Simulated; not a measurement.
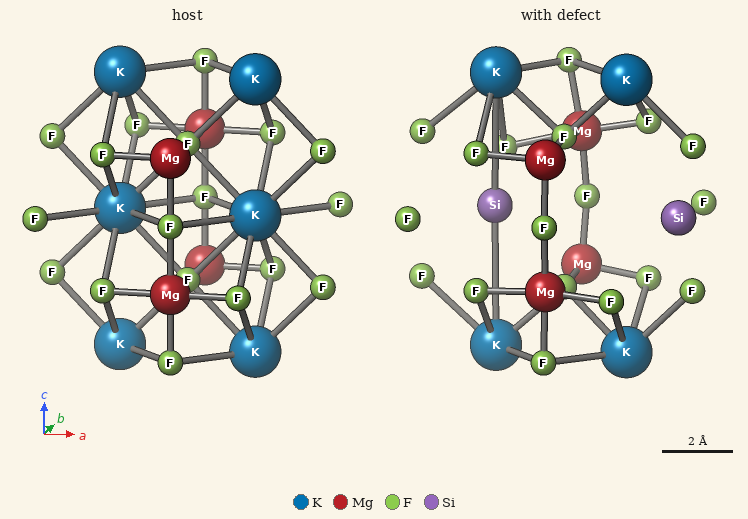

Left: perfect KMgF3. Right: the same region with a pair of point defects, after relaxing the atoms in a supercell of 40 sites. Style: ball-and-stick. Shown: the atoms within 4.8 Å of one point, in a slice 5.0 Å thick across the line of sight, slightly off an axis.

Level of theory: DFT, PBEsol, PAW, plane waves. Settings: plane-wave cutoff 420 eV; k-point mesh 1 × 1 × 1; mesh shifted by (0.25, 0.25, 0.25); no spin polarisation. Fermi-Dirac smearing of 0.01 eV. The axes drawn are those of the host's conventional cell.

Which defect is it?

Two potassium atoms are replaced by silicon, the two sites 4.0 Å apart.

The charge state of the cell is 0.

What does the relaxation do around it?

One site: in the host the K atom has 12 F at 2.82 Å; the Si atom ends with 2 F at 1.97 Å. The other site: in the host the K atom has 12 F at 2.82 Å; the Si atom ends with 4 F at 2.13 to 2.18 Å, 1 Si at 2.51 Å. Of the host's atoms, a fluorine atom moves furthest from its site, by 0.67 Å. The Si atom itself moves about 0.31 Å from where it was put, the exact value depending on how a shift of the host is counted. The Si atom itself moves about 1.44 Å from where it was put, the exact value depending on how a shift of the host is counted.

Limits of the set-up: the periodic images lie only 8.0 Å apart, so the values are limited by the cell's size.

Cost: the PBEsol relaxation behind this (40 atoms in its input) took 14 s of wall time on one NVIDIA GB300 GPU, with 8 threads of Arm Neoverse V2. The command was `dft run in.yaml --threads 8 --pin off --max-ram 118750MiB --runs-dir r --events-out ev --progress --plain --backend cuda --devices 0,`. The machine was shared, so the time is rough. The program was a development build.
